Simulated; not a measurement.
# States layer by layer in Si/Ru(0001)

The density of states of Si/Ru(0001), projected onto the atoms of each layer (PBE, 6 × 6 k-points in the plane). Symbols along the top name the layers, the dashed line is the Fermi level. The brightest or darkest 1 % of values share one colour.

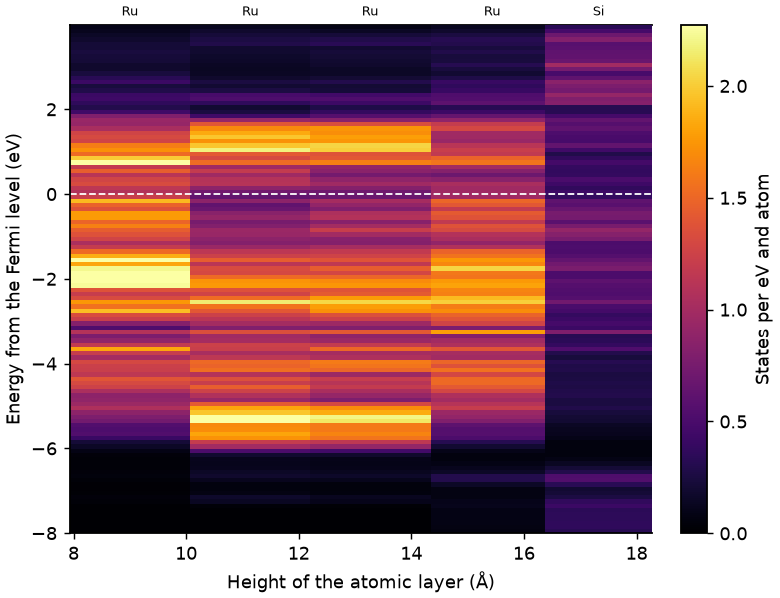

Within 1 eV of the Fermi level the Ru layer at 9.0 Å has the most states, 1.49 per eV and atom, and the Si layer at 17.3 Å the fewest, 0.54. There is one Si atom to 12.6 Å² of surface. Si sits on the upper face alone, in fcc hollows; whether it would rather sit elsewhere isn't told here. The lower face is bare.

Values given without a source come from calculations.

Run time: 4 min on 4 threads of Arm Neoverse V1, shared host (relaxation of atoms and DOS, PBE, SiRu8, 18 atoms, k-mesh 6×6×1, cutoff 420 eV).
